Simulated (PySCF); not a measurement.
```
atom    x (Å)    y (Å)    z (Å)
   C  -2.0836   0.1756   0.8788
   C  -1.2885   0.1893  -0.4197
   C   0.2244   0.2651  -0.1392
   O   0.6216  -0.9336   0.4700
   C   1.9267  -0.9199   1.0021
   C   0.9474   0.5062  -1.4402
   O   1.6479  -0.1925  -2.0776
   F   0.6805   1.7755  -1.8900
   H  -1.7572  -0.6518   1.5022
   H  -1.9446   1.1046   1.4270
   H  -3.1420   0.0556   0.6642
   H  -1.4753  -0.7299  -0.9763
   H  -1.5810   1.0413  -1.0351
   H   0.4312   1.1289   0.5191
   H   2.6840  -0.8085   0.2211
   H   2.0573  -1.8802   1.4955
   H   2.0442  -0.1135   1.7365
```

Geometry: GFN2-xTB.

Level of theory: PBE0/pcSseg-1, SCF density, gas phase, non-relativistic (PySCF 2.14.0).

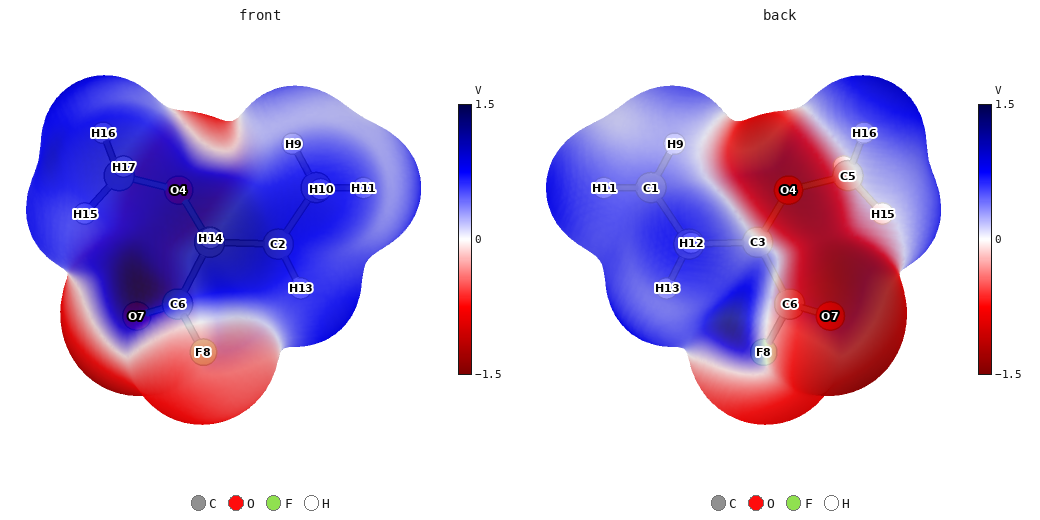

C5H9FO2. The molecular electrostatic potential painted on the density surface at 0.002 e/bohr³, seen from the front and from behind; red is negative and blue positive.

> Where is the surface potential most negative and most positive?

The most negative region (about −1.4 V) lies over O7, the most positive (about +1.4 V) over the π face of C6. O7 is a likely acceptor of a hydrogen bond.

> How polar is the molecule by this calculation?

Its dipole moment is 2.72 D.

Cost: the PBE0/pcSseg-1 NMR shielding run behind this (17 atoms in its input) took 96 s (wall time) on one thread (processor not recorded).
